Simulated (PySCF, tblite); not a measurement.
# C₃H₁₃BrOSi₃: geometry, infrared bands and NMR shifts

What infrared bands and NMR shifts should C₃H₁₃BrOSi₃ (`C[SiH2][C@@]([SiH3])(Br)CO[SiH3]`) show?

Programs: tblite 0.8.0 and PySCF 2.14.0, with density-fitted response routines of our own. Each step states its level of theory. These are calculated values for one molecule in the gas phase, unless marked as measured. Atoms are numbered from 0 throughout.

## Step 1: The molecule as given

21 atoms, charge 0, multiplicity 1; geometry from: force field or distance geometry start.

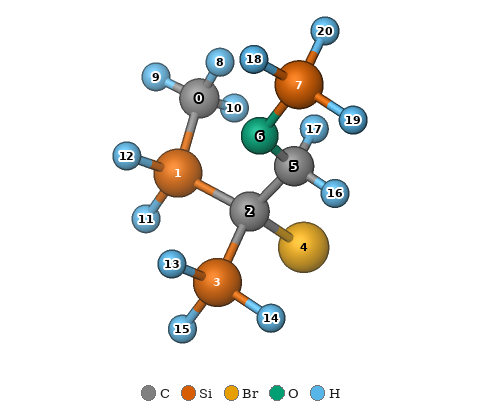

The starting geometry (carbon grey, silicon orange, bromine amber, oxygen teal, hydrogen blue), atoms numbered.

## Step 2: Relaxing the molecule with GFN2-xTB

The job: settings as JSON, then the geometry in Å.

```
{"job": {"kind": "relax", "xc": "GFN2-xTB", "basis": "xTB"}, "charge": 0, "multiplicity": 1}
C     -2.282200     1.491800    -0.273900
Si    -1.793200    -0.190100     0.300300
C     -0.328200    -0.876100    -0.653700
Si     0.051900    -2.509700     0.122400
Br    -1.034700    -1.292600    -2.483800
C      0.852400     0.074100    -0.867600
O      1.409200     0.481300     0.384900
Si     2.727700     1.509100     0.396400
H     -1.464600     2.206300    -0.163000
H     -3.142700     1.868200     0.313100
H     -2.591400     1.479400    -1.327300
H     -2.973100    -1.096600     0.209500
H     -1.471400    -0.091700     1.767700
H      0.503000    -2.379000     1.539300
H      1.159800    -3.168500    -0.604700
H     -1.107500    -3.450600     0.116700
H      1.638200    -0.419900    -1.457600
H      0.538600     0.964000    -1.421000
H      3.125000     1.788900     1.795100
H      3.837400     0.860600    -0.340700
H      2.337100     2.767900    -0.290400
```

Started as:

```sh
OMP_NUM_THREADS=1 python probes_run.py task.json out
```

The driver reads the jobs from task.json and runs them one after another.

Standard output:

```text
step      E/eV     max force
  0    -719.06997    2.283
  1    -719.21544    0.906
  2    -719.26276    0.543
  3    -719.28752    0.524
  4    -719.31955    0.412
  5    -719.34568    0.373
  6    -719.36814    0.346
  7    -719.38454    0.344
  8    -719.39541    0.238
  9    -719.40327    0.185
 10    -719.40969    0.182
 11    -719.41578    0.186
 12    -719.42182    0.163
 13    -719.42696    0.163
 14    -719.43103    0.144
 15    -719.43500    0.148
 16    -719.43966    0.175
 17    -719.44462    0.152
 18    -719.44908    0.152
 19    -719.45283    0.140
 20    -719.45639    0.145
 21    -719.46042    0.172
 22    -719.46505    0.191
 23    -719.47010    0.161
 24    -719.47572    0.208
 25    -719.48220    0.208
 26    -719.48857    0.195
 27    -719.49281    0.139
 28    -719.49490    0.100
 29    -719.49617    0.095
 30    -719.49761    0.096
 31    -719.49968    0.143
 32    -719.50220    0.154
 33    -719.50448    0.149
 34    -719.50605    0.097
 35    -719.50717    0.076
 36    -719.50818    0.083
 37    -719.50923    0.103
 38    -719.51020    0.098
 39    -719.51098    0.065
 40    -719.51161    0.062
 41    -719.51221    0.085
 42    -719.51286    0.101
 43    -719.51350    0.085
 44    -719.51407    0.067
 45    -719.51452    0.056
 46    -719.51493    0.056
 47    -719.51534    0.063
 48    -719.51572    0.048
 49    -719.51598    0.035
 50    -719.51613    0.029
 51    -719.51626    0.032
 52    -719.51640    0.029
 53    -719.51652    0.026
 54    -719.51660    0.021
 55    -719.51666    0.024
 56    -719.51674    0.026
 57    -719.51685    0.030
 58    -719.51697    0.031
 59    -719.51707    0.022
 60    -719.51713    0.016
 61    -719.51718    0.019
 62    -719.51725    0.022
 63    -719.51735    0.031
 64    -719.51748    0.030
 65    -719.51759    0.026
 66    -719.51768    0.023
 67    -719.51777    0.020
 68    -719.51786    0.022
 69    -719.51797    0.025
 70    -719.51807    0.026
 71    -719.51818    0.023
 72    -719.51829    0.024
 73    -719.51842    0.028
 74    -719.51856    0.029
 75    -719.51868    0.025
 76    -719.51877    0.023
 77    -719.51882    0.014
 78    -719.51886    0.015
 79    -719.51891    0.016
 80    -719.51899    0.028
 81    -719.51908    0.034
 82    -719.51917    0.025
 83    -719.51923    0.016
 84    -719.51929    0.020
 85    -719.51937    0.030
 86    -719.51949    0.035
 87    -719.51961    0.026
 88    -719.51968    0.015
 89    -719.51972    0.011
 90    -719.51976    0.016
 91    -719.51979    0.017
 92    -719.51983    0.012
 93    -719.51985    0.012
 94    -719.51988    0.012
 95    -719.51990    0.015
 96    -719.51993    0.012
 97    -719.51995    0.011
 98    -719.51997    0.008
```

Step by step: (not every step is listed)

```tsv
step	energy from step 0 (eV)	largest force (eV/Å)
0	0.0000	2.2828
1	-0.1455	0.9057
2	-0.1928	0.5432
3	-0.2175	0.5241
4	-0.2496	0.4123
5	-0.2757	0.3730
6	-0.2982	0.3455
7	-0.3146	0.3438
8	-0.3254	0.2377
16	-0.3697	0.1749
24	-0.4058	0.2075
32	-0.4322	0.1540
40	-0.4416	0.0620
48	-0.4457	0.0485
56	-0.4468	0.0261
64	-0.4475	0.0300
72	-0.4483	0.0240
80	-0.4490	0.0279
88	-0.4497	0.0148
93	-0.4499	0.0123
94	-0.4499	0.0124
95	-0.4499	0.0151
96	-0.4500	0.0118
97	-0.4500	0.0112
98	-0.4500	0.0079
```

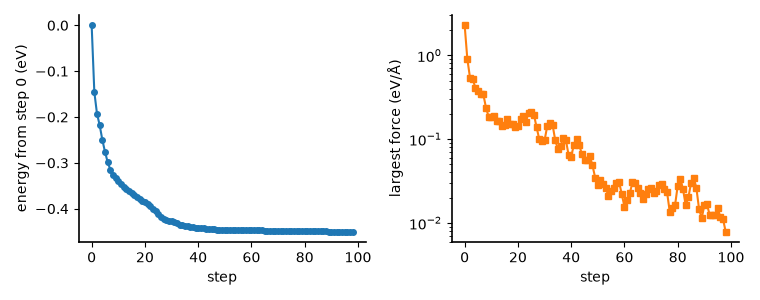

Energy and largest force along the relaxation.

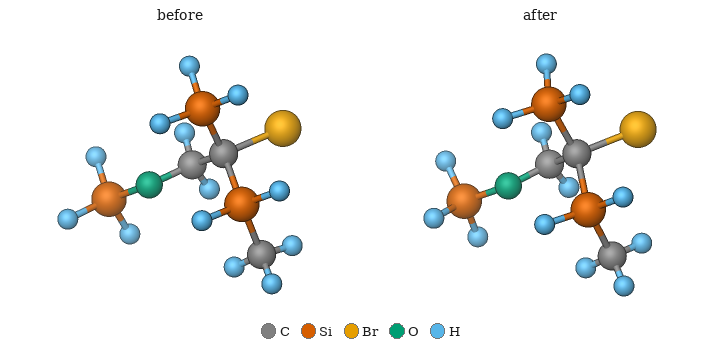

Before and after, at one scale.

Distances of close pairs at the start and the end, largest changes first:

```tsv
bond	before (Å)	after (Å)	change (Å)
C2–Si3	1.848	1.908	+0.060
C0–Si1	1.843	1.894	+0.051
O6–Si7	1.672	1.623	-0.049
Si1–H12	1.505	1.463	-0.042
Si1–C2	1.878	1.917	+0.039
C5–O6	1.430	1.395	-0.035
Si3–H13	1.493	1.459	-0.034
Si3–H15	1.493	1.461	-0.033
```

The final coordinates are the input of the step that follows.

## Step 3: Infrared spectrum with GFN2-xTB

The job: settings as JSON, then the geometry in Å.

```
{"job": {"kind": "ir", "xc": "GFN2-xTB", "basis": "xTB"}, "charge": 0, "multiplicity": 1}
C     -2.190830     1.592543    -0.363165
Si    -1.726760    -0.058153     0.442171
C     -0.396757    -0.934595    -0.624940
Si     0.277527    -2.570359     0.088833
Br    -1.258917    -1.432892    -2.332801
C      0.725915     0.018017    -0.960241
O      1.238455     0.473774     0.254522
Si     2.527844     1.427984     0.501868
H     -1.373838     2.306137    -0.296805
H     -3.048677     2.029616     0.137948
H     -2.449427     1.472092    -1.412558
H     -2.878226    -0.968351     0.452937
H     -1.196291     0.120755     1.794246
H      0.960849    -2.301348     1.349349
H      1.192687    -3.126649    -0.910257
H     -0.873522    -3.450438     0.273415
H      1.518407    -0.474784    -1.542701
H      0.368086     0.870384    -1.555222
H      2.527774     1.424206     1.954497
H      3.728634     0.844535    -0.102385
H      2.318146     2.754471    -0.086992
```

Standard output:

```text
mode    cm-1     km/mol
  1      17.9      0.34
  2      24.2      1.69
  3      67.4      1.48
  4      79.2      1.74
  5     114.6      0.49
  6     130.5      0.26
  7     144.2      0.09
  8     146.2      1.06
  9     151.2      0.13
 10     166.0      2.00
 11     203.7      3.92
 12     240.8      4.59
 13     259.1      7.27
 14     305.3      0.67
 15     451.6     35.18
 16     485.9      5.04
 17     528.1     24.24
 18     565.5     19.76
 19     595.0     49.74
 20     599.5     65.54
 21     628.0     62.93
 22     686.6    125.12
 23     711.0     63.61
 24     738.4    133.13
 25     756.6     30.33
 26     758.2     47.76
 27     768.7    189.09
 28     772.1    134.52
 29     786.6    436.74
 30     799.2    382.39
 31     816.2     74.73
 32     820.4    193.23
 33     832.4    252.16
 34     843.0    202.96
 35     856.4    181.91
 36    1069.5     42.40
 37    1123.6     46.57
 38    1147.0    191.29
 39    1240.9      0.98
 40    1351.0      6.38
 41    1367.7     23.92
 42    1475.2      0.65
 43    1484.8      0.78
 44    1517.8      0.62
 45    2220.6    325.97
 46    2242.7    307.95
 47    2252.2    114.34
 48    2268.2    186.00
 49    2279.4    277.17
 50    2306.2    318.53
 51    2319.2    313.57
 52    2357.8    264.40
 53    2854.0     50.64
 54    2894.4     58.42
 55    3025.5     21.67
 56    3030.2     19.85
 57    3048.3     16.51
```

The strongest bands and the atoms that carry them (share of the mass-weighted mode):

```tsv
cm⁻¹	km/mol	atoms
787	436.7	H15 25 %, H14 25 %, H13 16 %
799	382.4	H20 24 %, H19 22 %, H18 19 %
2221	326.0	H20 60 %, H19 35 %
2243	307.9	H11 88 %
2279	277.2	H12 79 %, H14 12 %
2306	318.5	H15 95 %
2319	313.6	H13 94 %
2358	264.4	H18 96 %
```

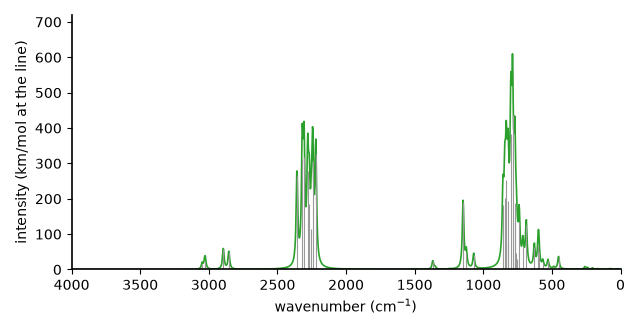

The infrared spectrum from these modes, unscaled. Lines are broadened to a width of 14 cm⁻¹ (Lorentzian).

## Step 4: Nuclear shieldings: PBE0/pcSseg-1

Settings changed since step 3:

```diff
@@ -1,2 +1,2 @@
-{"job": {"kind": "ir", "xc": "GFN2-xTB", "basis": "xTB"}, "charge": 0, "multiplicity": 1}
+{"job": {"kind": "nmr", "xc": "PBE0", "basis": "pcSseg-1"}, "charge": 0, "multiplicity": 1}
 C     -2.190830     1.592543    -0.363165
```

Method: GIAO PBE0/pcSseg-1 NMR shielding, non-relativistic, gas phase.

Standard output:

```text
coarse grid: 79424 points
cycle   1  E = -3638.6903873454  dE = -6.587e-01  |g| = 9.751e-01  |ddm| = 4.172e+00
cycle   2  E = -3638.5611172070  dE =  1.293e-01  |g| = 1.141e+00  |ddm| = 1.569e+00
cycle   3  E = -3638.7767141249  dE = -2.156e-01  |g| = 2.823e-01  |ddm| = 1.283e+00
cycle   4  E = -3638.7902973220  dE = -1.358e-02  |g| = 5.488e-02  |ddm| = 2.615e-01
cycle   5  E = -3638.7908343909  dE = -5.371e-04  |g| = 2.192e-02  |ddm| = 6.460e-02
cycle   6  E = -3638.7909480443  dE = -1.137e-04  |g| = 6.032e-03  |ddm| = 2.353e-02
cycle   7  E = -3638.7909548381  dE = -6.794e-06  |g| = 2.119e-03  |ddm| = 7.068e-03
final grid: 163520 points
cycle   8  E = -3638.7909375328  dE =  1.703e-06  |g| = 3.388e-03  |ddm| = 6.380e-03
cycle   9  E = -3638.7909318967  dE =  5.636e-06  |g| = 5.756e-03  |ddm| = 8.953e-03
cycle  10  E = -3638.7909405695  dE = -8.673e-06  |g| = 3.655e-04  |ddm| = 5.702e-03
cycle  11  E = -3638.7909406006  dE = -3.112e-08  |g| = 4.127e-05  |ddm| = 3.228e-04
cycle  12  E = -3638.7909406010  dE = -3.411e-10  |g| = 1.217e-05  |ddm| = 4.886e-05
converged SCF energy = -3638.7909406010

GIAO shielding tensors (ppm)
atom      isotropic    diamagn.    paramagn.     s11        s22        s33       span
  0 C      198.503     253.733     -55.230    194.286    197.648    203.575      9.290
  1 Si     382.227     880.418    -498.191    340.843    385.870    419.969     79.126
  2 C      147.171     253.971    -106.800    117.041    130.593    193.879     76.838
  3 Si     403.685     880.233    -476.548    355.410    391.242    464.402    108.992
  4 Br    2234.520    3124.410    -889.890   1742.281   1996.899   2964.382   1222.101
  5 C      113.519     245.014    -131.495     83.316     99.291    157.950     74.634
  6 O      301.538     402.131    -100.593    277.758    305.010    321.846     44.088
  7 Si     384.423     881.029    -496.606    338.881    344.286    470.103    131.222
  8 H       31.450      32.784      -1.334     25.679     30.396     38.274     12.596
  9 H       31.627      28.447       3.180     26.693     27.395     40.793     14.100
 10 H       31.062      30.640       0.422     24.894     31.288     37.003     12.110
 11 H       27.474      30.261      -2.788     23.401     26.273     32.746      9.345
 12 H       27.026      30.460      -3.434     23.285     25.450     32.342      9.057
 13 H       27.245      29.651      -2.406     22.794     25.832     33.108     10.314
 14 H       27.724      29.760      -2.036     24.105     25.854     33.214      9.109
 15 H       27.604      29.618      -2.015     23.829     25.767     33.215      9.386
 16 H       27.770      31.972      -4.202     22.925     29.421     30.964      8.039
 17 H       27.637      32.624      -4.987     24.067     28.798     30.047      5.979
 18 H       26.840      30.128      -3.288     22.769     25.132     32.618      9.849
 19 H       26.785      29.351      -2.566     23.117     25.051     32.186      9.069
 20 H       26.802      29.645      -2.842     22.960     25.364     32.084      9.124
```

Run time: 2 min. Hardware: 1 thread of Arm Neoverse N1, shared host; peak memory 1.2 GiB.

Shifts follow as δ = σ(reference) − σ, with reference shieldings (ppm) from runs at the same level and on the same kind of geometry: ¹H TMS 31.72, ¹³C TMS 186.9, ²⁹Si TMS 349.2, ¹⁷O H2O 336.1, ⁷⁹Br HBr 2622. The references are single molecules in the gas phase, so shifts against H2O, NH3, PH3, H3PO4 or CFCl3 are not on the usual liquid scales and can be off by tens of ppm. Atoms listed in one row are averaged.

```tsv
atoms	environment	σ (ppm)	δ (ppm)	δ scaled to CDCl3
C5	sp3 CH2 bonded to O	113.5	73.4	69.7
C2	fully substituted sp3 carbon bonded to Br and 2 Si	147.2	39.8	22.0
C0	methyl carbon bonded to Si	198.5	-11.6	-13.2
H18, H19, H20	hydrogen on a silicon bonded to O	26.81	4.91	–
H12	hydrogen on a silicon bonded to 2 C	27.03	4.69	–
H11	hydrogen on a silicon bonded to 2 C	27.47	4.24	–
H13, H14, H15	hydrogen on a silicon bonded to C	27.52	4.19	–
H17	hydrogen on an sp3 CH2 bonded to O	27.64	4.08	3.95
H16	hydrogen on an sp3 CH2 bonded to O	27.77	3.95	3.83
H8, H9, H10	hydrogen on a methyl carbon bonded to Si	31.38	0.34	0.42
Si1	silicon bonded to 2 C, 2 H	382.2	-33.1	–
Si7	silicon bonded to O, 3 H	384.4	-35.3	–
Si3	silicon bonded to C, 3 H	403.7	-54.5	–
Br4	bromine bonded to C	2235	388	–
O6	oxygen bonded to C, Si	301.5	34.5	–
```

The scaled column applies a straight-line fit of computed shieldings to shifts measured in CDCl3, with any fitted terms for Cl, Br or S neighbours (root-mean-square error 0.16 ppm for H, 1.9 ppm for C).

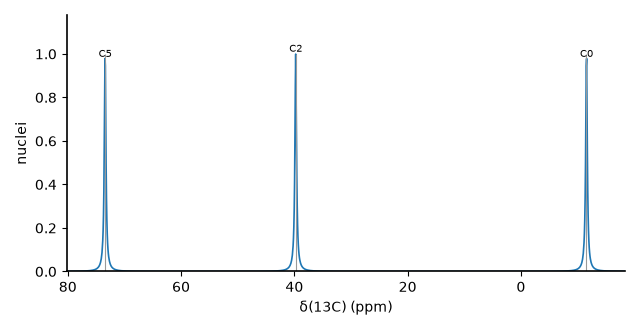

¹³C lines at the computed shifts, without couplings. Lines are broadened to a width of 0.34 ppm (Lorentzian).

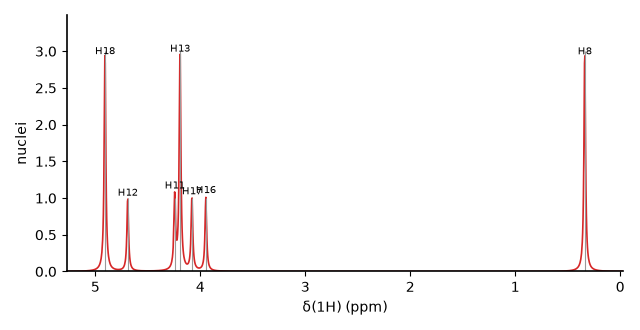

¹H lines at the computed shifts, without couplings. Lines are broadened to a width of 0.02 ppm (Lorentzian).

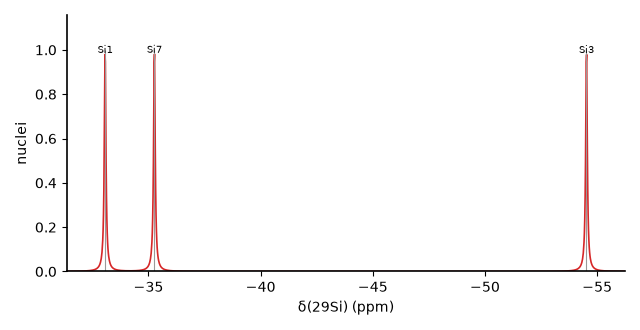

²⁹Si lines at the computed shifts, without couplings. Lines are broadened to a width of 0.09 ppm (Lorentzian).

Charges from the same density, by scheme (e):

```tsv
atoms	Mulliken	IAO	Hirshfeld	ESP fit
C0	-0.64	-0.71	-0.21	-0.71
Si1	0.74	0.76	0.32	0.70
C2	-0.86	-0.51	-0.13	-0.67
Si3	0.57	0.60	0.28	0.37
Br4	-0.11	-0.07	0.00	0.01
C5	0.20	-0.04	-0.01	-0.34
O6	-0.65	-0.64	-0.20	-0.14
Si7	0.70	0.87	0.39	0.57
```

IAO charges:

C0 -0.71; Si1 0.76; C2 -0.51; Si3 0.60; Br4 -0.07; C5 -0.04; O6 -0.64; Si7 0.87; H8 0.15; H9 0.16; H10 0.16; H11 -0.12; H12 -0.12; H13 -0.11; H14 -0.11; H15 -0.11; H16 0.12; H17 0.13; H18 -0.12; H19 -0.15; H20 -0.15

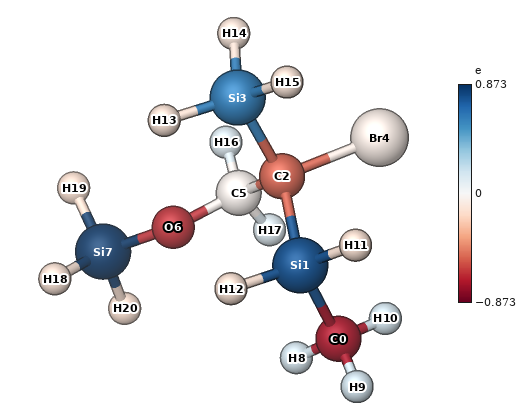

IAO charges, as colours on the atoms.

Mayer bond orders: C0–Si1 0.96, Si1–C2 0.75, C2–Si3 0.80, C2–Br4 1.01, C2–C5 0.94, C5–O6 0.88, O6–Si7 0.93.

## Step 5: What came out

```
                                                              quantity                                         value
                             strongest single infrared mode (GFN2-xTB)                          787 cm⁻¹, 437 km/mol
                                          zero-point energy (GFN2-xTB)                                 88.2 kcal/mol
                                ¹³C shifts against TMS (PBE0/pcSseg-1)                         73.4, 39.8, -11.6 ppm
¹H shifts against TMS (PBE0/pcSseg-1, means over atoms taken as alike)  4.91, 4.69, 4.24, 4.19, 4.08, 3.95, 0.34 ppm
                               ²⁹Si shifts against TMS (PBE0/pcSseg-1)                       -33.1, -35.3, -54.5 ppm
                               ⁷⁹Br shifts against HBr (PBE0/pcSseg-1)                                       388 ppm
                                ¹⁷O shifts against H2O (PBE0/pcSseg-1)                                      34.5 ppm
```

In words: The optimisation took 98 steps and gained 0.450 eV; among the close pairs (by a distance rule), C2–Si3 changed most, from 1.848 to 1.908 Å. All 57 modes are real, so the xTB geometry is a minimum. The strongest single mode, at 787 cm⁻¹, is spread over many atoms; the largest shares are those of H15, H14. GFN2-xTB is a fitted tight-binding method: band positions and strengths are rough. Its intensities can rank the bands wrongly. C2 stands next to heavy halogen, whose spin-orbit shielding this run leaves out, so the computed shift lies too far downfield, most of all for carbon beside Br or I. The most deshielded carbon is C5 (sp3 CH2 bonded to O), at 73.4 ppm: deshielded by the electronegative neighbour. At PBE0/pcSseg-1: The widest tensor belongs to Br4: span 1222 ppm, with a paramagnetic part of -890 ppm. Spin-orbit coupling is left out, which matters for shieldings and couplings at and beside the heavy atoms.
